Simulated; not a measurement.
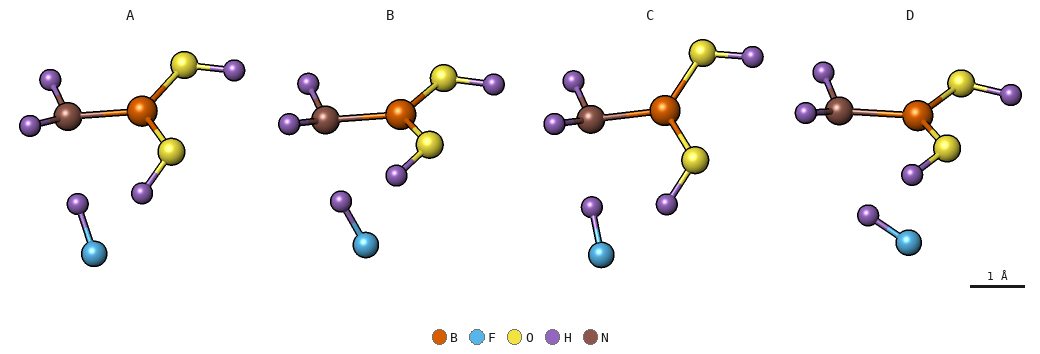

4 geometries from one relaxation of BNH₅O₂F, in shuffled order. The picture is a ball-and-stick view, seen at a tilt.

The run was meant to prepare an end point of a later path (reaction) calculation, from a guessed geometry; whether the relaxed structure still is that end point isn't judged here.

Level of theory: RKS BLYP-D4/cc-pVDZ. Settings: no spin polarisation; force threshold 0.03 eV/Å; at most 50 steps.

**Order the frames from highest to lowest energy.**

D, B, A, C. They are steps 0, 4, 8, 15, at +40.4 kJ/mol, +15.8 kJ/mol, +12.7 kJ/mol relative to the last. Over 14 accepted moves (15 points after the start) the energy falls by 40.4 kJ/mol. The largest force component goes from 1.5 to 0.027 eV/Å. The line search rejected the trial step at point 12 of the run, counted from 0. The atom that moves furthest after the best rigid fit is the F atom (1.32 Å). Largest moves by element: F 1.32 Å, H 1.12 Å, O 0.68 Å, N 0.41 Å, B 0.19 Å. Near-neighbour distances that change, for instance: F–H 0.922 → 0.989 Å, B–N 1.504 → 1.481 Å, H–O 0.975 → 0.990 Å, B–O 1.383 → 1.373 Å. Among the angles between lasting bonds that change: B–N–H 118.1° → 113.9°, B–O–H 112.7° → 108.9°, O–B–N 123.6° → 120.4°. Among other motions, groups turn about B–N by about 25°. The run took 14 s on 2 threads of Intel(R) Xeon(R) 6975P-C (Granite Rapids), with other jobs on the host, peak memory 0.17 GiB.

Limits of the set-up: the start holds two separate molecules, 2.3 Å apart at their closest, whose relative position is a soft coordinate.
